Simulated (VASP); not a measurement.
# A VASP study of ZnCu (PBEsol): structure first, properties next

What structure does ZnCu take at this level, and what are its properties? The steps: relaxing cell and atoms (PBEsol), second relaxation, single point with fields (PBEsol), bands along the symmetry lines (PBEsol), total and projected DOS (PBEsol), independent-particle dielectric function (PBEsol) and zone-centre phonons (PBEsol). The start is a cell from a database of measured crystal structures.

Method: PBEsol; plane waves and PAW (Zn, Cu), in VASP 6.6.1.

### Step 1. The starting structure

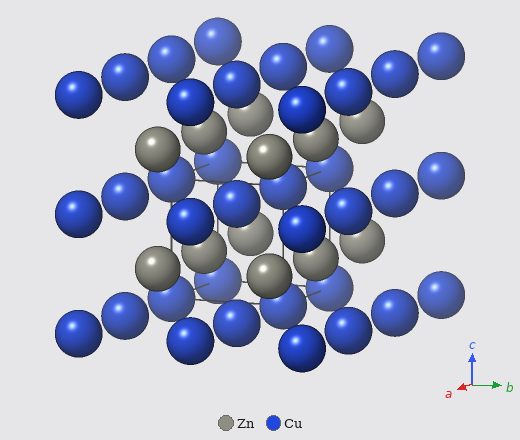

The starting structure, seen slightly off an axis (zinc grey, copper blue). 3×2×2 cells are drawn. Some periodic images of atoms are drawn too.

As a file:

```xyz
2
Lattice="2.9450 0.0000 0.0000 0.0000 2.9450 0.0000 0.0000 0.0000 2.9450" Properties=species:S:1:pos:R:3 pbc="T T T"
Zn    1.4725    1.4725    1.4725
Cu    0.0000    0.0000    0.0000
```

### Step 2. Relaxing cell and atoms (PBEsol)

The start need not lie at this functional's minimum. ISIF = 3 frees volume, shape and positions, and EDIFFG sets the threshold on forces and stress at which the search stops. PBEsol restores the gradient expansion of exchange and is tuned for the cells of solids.

File INCAR:

```
SYSTEM = ZnCu
PREC = Accurate
ENCUT = 400
EDIFF = 1E-06
NELM = 100
ISMEAR = 1
SIGMA = 0.2
LREAL = .FALSE.
ALGO = Normal
GGA = PS
NBANDS = 17
LASPH = .TRUE.
LORBIT = 11
LWAVE = .FALSE.
LCHARG = .FALSE.
KPAR = 2
IBRION = 2
NSW = 60
ISIF = 3
EDIFFG = -0.01
```

File POSCAR:

```
ZnCu
1.0
    2.9450000000      0.0000000000      0.0000000000
    0.0000000000      2.9450000000      0.0000000000
    0.0000000000      0.0000000000      2.9450000000
Zn Cu
1 1
Direct
    0.5000000000      0.5000000000      0.5000000000
    0.0000000000      0.0000000000      0.0000000000
```

File KPOINTS:

```
Automatic mesh
0
Gamma
7 7 7
0 0 0
```

Potentials, in the order of the species: Zn and Cu (PBE family, release 64).

Command:

```sh
$ mpirun -np 2 vasp_std
```

The program printed:

```text
[banner, memory and clock lines left out]
running    2 mpi-ranks, on    1 nodes
 distrk:  each k-point on    1 cores,    2 groups
 distr:  one band on    1 cores,    1 groups

 POSCAR found type information on POSCAR ZnCu
 POSCAR found :  2 types and       2 ions
|                                                                             |
|               ----> ADVICE to this user running VASP <----                  |
|                                                                             |
|     You enforced a specific xc type in the INCAR file but a different       |
|     [... a line on the potential file left out ...]
|     I HOPE YOU KNOW WHAT YOU ARE DOING!                                     |
|                                                                             |

 LDA part: xc-table for (Slater+PW92), standard interpolation
 POSCAR, INCAR and KPOINTS ok, starting setup
 FFT: planning ... GRIDC
 FFT: planning ... GRID_SOFT
 FFT: planning ... GRID
 WAVECAR not read
 entering main loop
       N       E                     dE             d eps       ncg     rms          rms(c)
DAV:   1     0.935494857635E+02    0.93549E+02   -0.97617E+03   752   0.182E+03
DAV:   2    -0.469957104798E+01   -0.98249E+02   -0.95254E+02   688   0.270E+02
DAV:   3    -0.738779109547E+01   -0.26882E+01   -0.26796E+01   791   0.599E+01
DAV:   4    -0.740642949940E+01   -0.18638E-01   -0.18635E-01   825   0.431E+00
DAV:   5    -0.740671382074E+01   -0.28432E-03   -0.28431E-03   813   0.553E-01    0.103E+01
DAV:   6    -0.725776611497E+01    0.14895E+00   -0.18636E+01   720   0.105E+02    0.669E+00
DAV:   7    -0.611283799391E+01    0.11449E+01   -0.40352E+00   738   0.110E+02    0.224E+00
DAV:   8    -0.611269223071E+01    0.14576E-03   -0.19306E-01   885   0.619E+00    0.127E+00
DAV:   9    -0.610287991215E+01    0.98123E-02   -0.12915E-02   862   0.248E+00    0.699E-02
DAV:  10    -0.610284665212E+01    0.33260E-04   -0.72509E-04  1035   0.595E-01    0.488E-02
DAV:  11    -0.610283818209E+01    0.84700E-05   -0.94767E-05   802   0.291E-01    0.109E-02
DAV:  12    -0.610283732980E+01    0.85229E-06   -0.73133E-06   807   0.590E-02
   1 F= -.61028373E+01 E0= -.61015153E+01  d E =-.610284E+01
 curvature:   0.00 expect dE= 0.000E+00 dE for cont linesearch  0.000E+00
 trial: gam= 0.00000 g(F)=  0.000E+00 g(S)=  0.454E-01 ort = 0.000E+00 (trialstep = 0.100E+01)
 search vector abs. value=  0.454E-01
 bond charge predicted
       N       E                     dE             d eps       ncg     rms          rms(c)
DAV:   1    -0.758625034022E+01   -0.14834E+01   -0.16143E+01   695   0.877E+01    0.986E+00
DAV:   2    -0.679229487868E+01    0.79396E+00   -0.11752E+01   697   0.872E+01    0.486E+00
DAV:   3    -0.617295575569E+01    0.61934E+00   -0.26839E+00   706   0.683E+01    0.200E+00
DAV:   4    -0.613152139091E+01    0.41434E-01   -0.13118E-01   992   0.784E+00    0.935E-01
DAV:   5    -0.611441885651E+01    0.17103E-01   -0.59518E-03  1044   0.168E+00    0.943E-02
DAV:   6    -0.611442466638E+01   -0.58099E-05   -0.10512E-03   919   0.638E-01    0.535E-02
DAV:   7    -0.611441345856E+01    0.11208E-04   -0.10475E-04  1006   0.315E-01    0.731E-03
DAV:   8    -0.611441278396E+01    0.67460E-06   -0.44136E-06   800   0.629E-02
   2 F= -.61144128E+01 E0= -.61130588E+01  d E =-.115755E-01
 trial-energy change:   -0.011575  1 .order   -0.010307   -0.045375    0.024762
 step:   0.6709(harm=  0.6470)  dis= 0.00000  next Energy=    -6.118442 (dE=-0.156E-01)
 bond charge predicted
       N       E                     dE             d eps       ncg     rms          rms(c)
DAV:   1    -0.626812570669E+01   -0.15371E+00   -0.18186E+00   698   0.314E+01    0.297E+00
DAV:   2    -0.616828555761E+01    0.99840E-01   -0.93255E-01   700   0.242E+01    0.135E+00
DAV:   3    -0.612812429262E+01    0.40161E-01   -0.24721E-01   698   0.144E+01    0.837E-01
DAV:   4    -0.612044597100E+01    0.76783E-02   -0.14274E-02   914   0.354E+00    0.318E-01
DAV:   5    -0.611843595140E+01    0.20100E-02   -0.14351E-03  1050   0.623E-01    0.245E-02
DAV:   6    -0.611843325883E+01    0.26926E-05   -0.91258E-05  1017   0.191E-01    0.919E-03
DAV:   7    -0.611843700633E+01   -0.37475E-05   -0.13923E-06   556   0.366E-02    0.143E-03
DAV:   8    -0.611843716297E+01   -0.15665E-06   -0.11396E-06   404   0.191E-02
   3 F= -.61184372E+01 E0= -.61170933E+01  d E =-.155998E-01
 curvature:  -0.32 expect dE=-0.723E-07 dE for cont linesearch -0.723E-07
 trial: gam= 0.00000 g(F)=  0.190E-63 g(S)=  0.224E-06 ort =-0.101E-03 (trialstep = 0.934E+00)
 search vector abs. value=  0.225E-06
 reached required accuracy - stopping structural energy minimisation
```

Elapsed: 4.6 s, on 2 MPI ranks of Intel Xeon 6975P-C (Granite Rapids), shared host; peak memory 0.24 GiB.

The logs omit lines about the potential files and the build; timing stands in the text.

From OUTCAR (step 2):

```text
ion  position               nearest neighbor table
   1  0.500  0.500  0.500-   2 2.55   2 2.55   2 2.55   2 2.55   2 2.55   2 2.55   2 2.55   2 2.55

  LATTYP: Found a simple cubic cell.
 ALAT       =     2.9450000000

 Subroutine GETGRP returns: Found 48 space group operations
 (whereof 48 operations were pure point group operations)

The static configuration has the point symmetry O_h .

 Found     20 irreducible k-points:

   k-points           NKPTS =     20   k-points in BZ     NKDIM =     20   number of bands    NBANDS=     17

   dimension x,y,z NGX =    20 NGY =   20 NGZ =   20
   dimension x,y,z NGXF=    40 NGYF=   40 NGZF=   40

   ENCUT  =  400.0 eV  29.40 Ry    5.42 a.u.   4.80  4.80  4.80*2*pi/ulx,y,z

   NELECT =      23.0000    total number of electrons

 k-points in reciprocal lattice and weights: Automatic mesh
   0.00000000  0.00000000  0.00000000       0.003
   0.14285714  0.00000000  0.00000000       0.017
   0.28571429  0.00000000  0.00000000       0.017
   0.42857143  0.00000000  0.00000000       0.017
   0.14285714  0.14285714  0.00000000       0.035
   0.28571429  0.14285714  0.00000000       0.070
   0.42857143  0.14285714  0.00000000       0.070
   0.28571429  0.28571429  0.00000000       0.035
   0.42857143  0.28571429  0.00000000       0.070
[...]
0.42857143  0.42857143  0.28571429       0.070
   0.42857143  0.42857143  0.42857143       0.023

 average (electrostatic) potential at core
       1 -33.7480       2 -65.7561

 E-fermi :   5.9079

 k-point     1 :       0.0000    0.0000    0.0000
  band No.  band energies     occupation
    ...
      7       2.0628      2.00000
      8       2.0628      2.00000
      9       2.9525      2.00000
     10       2.9525      2.00000
     11       2.9525      2.00000
     12      12.0687      0.00000
     13      12.0687      0.00000
     14      12.0687      0.00000
     15      17.2486      0.00000
     16      17.2486      0.00000
    ...

 k-point     2 :       0.1429    0.0000    0.0000
  band No.  band energies     occupation
    ...
      7       2.0365      2.00000
      8       2.0917      2.00000
      9       2.8262      2.00000
     10       2.8262      2.00000
     11       2.9365      2.00000
     12       9.4299     -0.00000
     13      12.6456      0.00000
     14      12.6456      0.00000
     15      17.4461      0.00000
     16      18.1560      0.00000
    ...

 k-point     3 :       0.2857    0.0000    0.0000
  band No.  band energies     occupation
    ...
      8       2.0278      2.00000
      9       2.5689      2.00000
     10       2.5689      2.00000
     11       2.9001      2.00000
     12       5.9199      0.89878
     13      14.2418      0.00000
     14      14.2418      0.00000
     15      18.0580      0.00000
     16      18.7858      0.00000
     17      23.1537      0.00000

  Total        0.0017610      0.0017610      0.0017610      0.0000000     -0.0000000      0.0000000
  in kB        0.1148232      0.1148232      0.1148232      0.0000000     -0.0000000      0.0000000
  external PRESSURE =       0.1148232 kB  Pullay stress =       0.0000000 kB

  energy-cutoff  :      400.00
  volume of cell :       24.57
      direct lattice vectors                 reciprocal lattice vectors
     2.907259961 -0.000000000 -0.000000000     0.343966488 -0.000000000 -0.000000000
     0.000000000  2.907259961  0.000000000     0.000000000  0.343966488 -0.000000000
     0.000000000  0.000000000  2.907259961     0.000000000 -0.000000000  0.343966488

 POSITION                                       TOTAL-FORCE (eV/Angst)
 -----------------------------------------------------------------------------------
      1.45363      1.45363      1.45363         0.000000     -0.000000      0.000000
      0.00000      0.00000      0.00000        -0.000000      0.000000      0.000000
 -----------------------------------------------------------------------------------
    total drift:                               -0.000000      0.000000     -0.000000

  FREE ENERGIE OF THE ION-ELECTRON SYSTEM (eV)
  ---------------------------------------------------
  free  energy   TOTEN  =        -6.1184371630 eV

  energy  without entropy=       -6.1144056989  energy(sigma->0) =       -6.11709334

 reached required accuracy - stopping structural energy minimisation

 total charge
# of ion       s       p       d       tot
------------------------------------------
    1        0.591   0.556   9.742  10.889
    2        0.438   0.413   9.179  10.031
--------------------------------------------------
tot          1.030   0.969  18.921  20.920

[... 3 further parts left out ...]
```

This run has no spin polarisation. Its electron count is odd, so without a moment it is a metal by construction. The k-mesh is coarse for a metal. The PAW data sets were made with PBE, which is usual practice but a small mismatch for other functionals. The run keeps the 48 symmetry operations of its start, so it cannot find a distortion of lower symmetry.

Relaxation path:

| step | energy less that of the first step (eV) | largest force (eV/Å) | pressure (GPa) | volume (Å³) |
| --- | --- | --- | --- | --- |
| 1 | 0.0000 | 0.0000 | -4.97 | 25.54 |
| 2 | -0.0116 | 0.0000 | 2.87 | 24.11 |
| 3 | -0.0156 | 0.0000 | 0.01 | 24.57 |

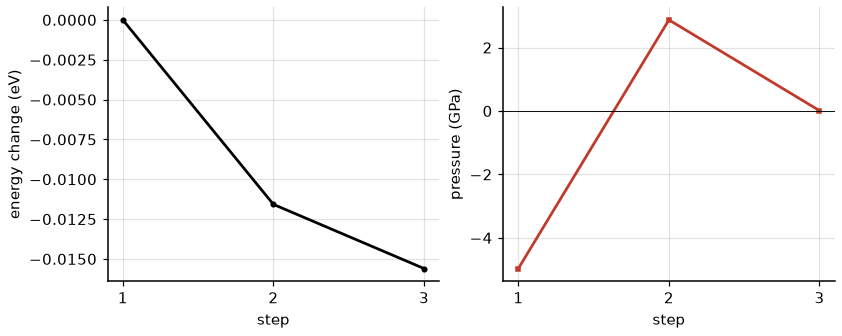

Energy and pressure along the relaxation.

| conventional cell, symmetrised | before | after | change |
| --- | --- | --- | --- |
| a (Å) | 2.945 | 2.907 | -1.3 % |
| b (Å) | 2.945 | 2.907 | -1.3 % |
| c (Å) | 2.945 | 2.907 | -1.3 % |
| volume (Å³/atom) | 12.77 | 12.29 | -3.8 % |

Final coordinates:

```xyz
2
Lattice="2.9073 0.0000 0.0000 0.0000 2.9073 0.0000 0.0000 0.0000 2.9073" Properties=species:S:1:pos:R:3 pbc="T T T"
Zn    1.4536    1.4536    1.4536
Cu    0.0000    0.0000    0.0000
```

This step gave:

- electrons: 23
- bands: 17
- irreducible k-points: 20
- symmetry operations: 48
- free energy (TOTEN): -6.118 eV
- energy at zero smearing: -6.117 eV
- Fermi energy: 5.908 eV
- pressure: 0.01148 GPa
- metallic: yes
- SCF cycles over all ionic steps: 28

It ends with forces that vanish by symmetry and a pressure of 0.01 GPa. The volume lies -3.8 % from that of the database's start, which holds the thermal and zero-point expansion of its experiment.

### Step 3. Second relaxation

A relaxation keeps the plane waves of the cell it began with, so it is repeated from the new cell, on a basis made for it.

INCAR is that of step 2.

File POSCAR:

```
ZnCu
1.0
    2.9072599614      0.0000000000      0.0000000000
    0.0000000000      2.9072599614      0.0000000000
    0.0000000000      0.0000000000      2.9072599614
Zn Cu
1 1
Direct
    0.5000000000      0.5000000000      0.5000000000
    0.0000000000      0.0000000000      0.0000000000
```

KPOINTS is that of step 2.

Command:

```sh
$ mpirun -np 2 vasp_std
```

The program printed:

```text
[banner, memory and clock lines left out]
running    2 mpi-ranks, on    1 nodes
 distrk:  each k-point on    1 cores,    2 groups
 distr:  one band on    1 cores,    1 groups

 POSCAR found type information on POSCAR ZnCu
 POSCAR found :  2 types and       2 ions
 [... a notice as in an earlier step ...]

 LDA part: xc-table for (Slater+PW92), standard interpolation
 POSCAR, INCAR and KPOINTS ok, starting setup
 FFT: planning ... GRIDC
 FFT: planning ... GRID_SOFT
 FFT: planning ... GRID
 WAVECAR not read
 entering main loop
       N       E                     dE             d eps       ncg     rms          rms(c)
DAV:   1     0.102979893687E+03    0.10298E+03   -0.96540E+03   712   0.189E+03
DAV:   2    -0.412115266728E+01   -0.10710E+03   -0.10325E+03   680   0.282E+02
DAV:   3    -0.743001287113E+01   -0.33089E+01   -0.32953E+01   789   0.657E+01
DAV:   4    -0.745312361835E+01   -0.23111E-01   -0.23106E-01   806   0.496E+00
DAV:   5    -0.745344213858E+01   -0.31852E-03   -0.31849E-03   815   0.594E-01    0.106E+01
DAV:   6    -0.722252157523E+01    0.23092E+00   -0.18344E+01   722   0.106E+02    0.654E+00
DAV:   7    -0.612476130325E+01    0.10978E+01   -0.40724E+00   729   0.112E+02    0.242E+00
DAV:   8    -0.612373543757E+01    0.10259E-02   -0.18276E-01   886   0.575E+00    0.134E+00
DAV:   9    -0.611351770704E+01    0.10218E-01   -0.11315E-02   834   0.237E+00    0.916E-02
DAV:  10    -0.611345581178E+01    0.61895E-04   -0.90522E-04  1042   0.729E-01    0.501E-02
DAV:  11    -0.611344424726E+01    0.11565E-04   -0.10151E-04   872   0.303E-01    0.111E-02
DAV:  12    -0.611344408102E+01    0.16624E-06   -0.45213E-06   698   0.410E-02
   1 F= -.61134441E+01 E0= -.61121002E+01  d E =-.611344E+01
 curvature:   0.00 expect dE= 0.000E+00 dE for cont linesearch  0.000E+00
 trial: gam= 0.00000 g(F)=  0.000E+00 g(S)=  0.867E-06 ort = 0.000E+00 (trialstep = 0.100E+01)
 search vector abs. value=  0.867E-06
 reached required accuracy - stopping structural energy minimisation
```

Elapsed: 2.2 s, on 2 MPI ranks; peak memory 0.23 GiB.

From OUTCAR (step 3):

```text
  LATTYP: Found a simple cubic cell.
 ALAT       =     2.9072599614

The static configuration has the point symmetry O_h .

 Found     20 irreducible k-points:

   ENCUT  =  400.0 eV  29.40 Ry    5.42 a.u.   4.74  4.74  4.74*2*pi/ulx,y,z

   NELECT =      23.0000    total number of electrons

 E-fermi :   5.9081

 k-point     1 :       0.0000    0.0000    0.0000
  band No.  band energies     occupation
    ...
      7       2.0632      2.00000
      8       2.0632      2.00000
      9       2.9530      2.00000
     10       2.9530      2.00000
     11       2.9530      2.00000
     12      12.0684      0.00000
     13      12.0684      0.00000
     14      12.0684      0.00000
     15      17.2489      0.00000
     16      17.2489      0.00000
    ...

 k-point     2 :       0.1429    0.0000    0.0000
  band No.  band energies     occupation
    ...
      7       2.0370      2.00000
      8       2.0922      2.00000
      9       2.8270      2.00000
     10       2.8270      2.00000
     11       2.9372      2.00000
     12       9.4297     -0.00000
     13      12.6453      0.00000
     14      12.6453      0.00000
     15      17.4464      0.00000
     16      18.1559      0.00000
    ...

  Total       -0.0034604     -0.0034604     -0.0034604      0.0000000     -0.0000000      0.0000000
  in kB       -0.2256238     -0.2256238     -0.2256238      0.0000000     -0.0000000      0.0000000
  external PRESSURE =      -0.2256238 kB  Pullay stress =       0.0000000 kB

  energy-cutoff  :      400.00
  volume of cell :       24.57
      direct lattice vectors                 reciprocal lattice vectors
     2.907259961  0.000000000  0.000000000     0.343966488  0.000000000  0.000000000
     0.000000000  2.907259961  0.000000000     0.000000000  0.343966488  0.000000000
     0.000000000  0.000000000  2.907259961     0.000000000  0.000000000  0.343966488

 POSITION                                       TOTAL-FORCE (eV/Angst)
 -----------------------------------------------------------------------------------
      1.45363      1.45363      1.45363         0.000000      0.000000      0.000000
      0.00000      0.00000      0.00000         0.000000      0.000000      0.000000
 -----------------------------------------------------------------------------------
    total drift:                               -0.000000      0.000000     -0.000000

  FREE ENERGIE OF THE ION-ELECTRON SYSTEM (eV)
  ---------------------------------------------------
  free  energy   TOTEN  =        -6.1134440810 eV

  energy  without entropy=       -6.1094125095  energy(sigma->0) =       -6.11210022

 total charge
# of ion       s       p       d       tot
------------------------------------------
    1        0.591   0.556   9.742  10.889
    2        0.438   0.413   9.179  10.031
--------------------------------------------------
tot          1.030   0.969  18.920  20.919

[... 5 parts as in an earlier step ...]

[... 6 further parts left out ...]
```

CONTCAR:

```
ZnCu
   1.00000000000000
     2.9072599613999999    0.0000000000000000    0.0000000000000000
     0.0000000000000000    2.9072599613999999    0.0000000000000000
     0.0000000000000000    0.0000000000000000    2.9072599613999999
  Zn              Cu
     1     1
Direct
     0.5000000000000000    0.5000000000000000    0.5000000000000000
     0.0000000000000000    0.0000000000000000    0.0000000000000000
```

Little changed from the start: no atom moved by 0.005 Å and no cell edge by 0.1 %.

This step gave:

```
free energy (TOTEN)             : -6.113 eV
energy at zero smearing         : -6.112 eV
pressure                        : -0.02256 GPa
SCF cycles over all ionic steps : 12
```

It ends with forces that vanish by symmetry and a pressure of -0.02 GPa. The volume moved by under 0.01 %: the run met its threshold at the first step.

[end of part 1 of 3]

[Lines on the potential files, build, host, timing and source positions are cut from VASP's logs without a mark.]

[Logs are printed without paths, hosts, clocks, repeated set-up lines and the standing remarks that a program may print on its own settings, such as how far it seeks lower states.]

[Hosts, paths, dates, database ids (printed as entryN), source tags and the programs' standing remarks are cut or masked in the printed files.]

[A measured line is paired with the nearest computed mode of its activity, which favours agreement.]

[In band tables of VASP the shares of atoms and orbitals are scaled to a sum of 1 inside the atoms' spheres.]
